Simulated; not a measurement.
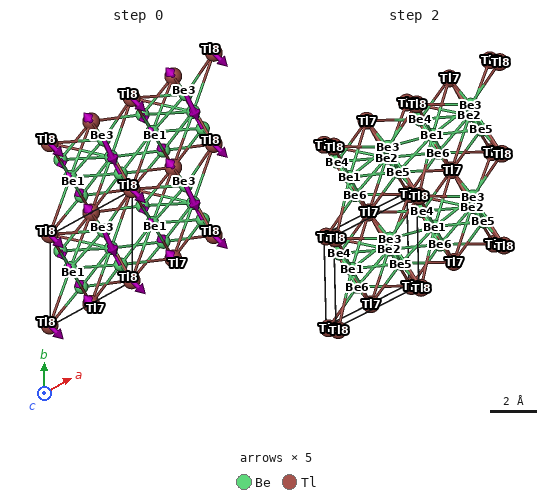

The structure of crystalline Be3Tl (built on the BiF3 (D0_3)_225 type) (coarse preliminary run) before (left) and after (right) a relaxation, at one scale. The purple arrows give the displacements (the part carried along by the change of the cell is left out), magnified 5 times.

A ball-and-stick model of the cell of the calculation, reduced to other axes, repeated 2 × 2 × 1 with one cell outlined, seen along the c axis. Lengths and directions refer to the drawn axes.

Computed with DFT PBE, scalar-relativistic, plane waves, PAW.

Input
```yaml
crystal:
  lattice:
    - [-2.9848364627, -0.0745907524, -3.0690652116]
    - [-2.9616838057, -2.9365098218, -0.0977434095]
    - [-5.9150386972, 3.0259243171, 3.0890217358]
  atoms:
    - { symbol: Be, position: [0.2451945443, 0.2402714886, 0.2636545273] }
    - { symbol: Be, position: [0.7431745422, 0.7677471863, 0.7512907404] }
    - { symbol: Be, position: [0.6533979276, 0.6196252514, 0.1149774217] }
    - { symbol: Be, position: [0.1254395743, 0.1097945573, 0.6178397128] }
    - { symbol: Be, position: [0.8596633671, 0.8906756821, 0.3652637761] }
    - { symbol: Be, position: [0.3794272196, 0.3765016136, 0.8809931226] }
    - { symbol: Tl, position: [0.5000352662, 0.5000850849, 0.5055244832] }
    - { symbol: Tl, position: [0.9936675587, 0.9952991358, 1.0004562159] }
basis:
  ecutwfc: 420
kpoints:
  mp_grid: { grid: [6, 6, 6] }
hamiltonian:
  xc: pbe
scf:
  occupations: { method: gaussian, width: 0.1 }
output:
  forces: true
  stress: true
  eigenvalues: true
relax:
  adjacent_minimum: "off"
  f_tol: 0.015
  max_steps: 120
  cell: { stress_tol: 0.15 }
```

Run as
```bash
dft run input.yaml --threads 1 --pin off --max-ram 2560MiB --backend cpu --events-out ev --progress --plain --runs-dir out
```

What changed between the two?

The run was cut off at its time limit before the relaxation converged, so the last structure is only a point on the way. The atom that moves furthest relative to the cell is Be3 (0.28 Å roughly along [1 −3 0]). Largest moves by element: Be 0.28 Å, Tl 0.18 Å. Cell: a 4.126 → 4.102 Å (−0.6 %), b 4.172 → 4.179 Å (+0.2 %), c 7.327 → 7.139 Å (−2.6 %), α 74.2° → 76.0°, β 89.3° → 83.8°, γ 62.1° → 64.3°. Volume +0.7 %. Among the contacts that change: Be3–Be5 2.902 → 2.389 Å, Be1–Tl8 3.034 → 2.760 Å, Be1–Be3 2.524 → 2.279 Å, Be1–Tl7 2.962 → 2.776 Å. Among the angles between lasting bonds that change: Tl7–Be3–Tl8 111.5° → 127.3°, Tl7–Be5–Tl8 108.4° → 93.8°, Tl7–Be5–Tl8 113.4° → 126.7°. The space group stays P1 (No. 1). After 2 geometry steps the energy has fallen by 0.910 eV per cell of the calculation. Largest force component: 0.46 eV/Å at the start, 0.61 eV/Å at the end. The pressure goes from 1.40 to −0.16 GPa.

Cost: the PBE cell relaxation behind this (8 atoms in its input) was stopped at its time limit after 3.4 min of wall time on one thread of AMD EPYC 7R43 (Zen 3), with a peak memory of 0.56 GiB. The host was shared, and the program was a development build.
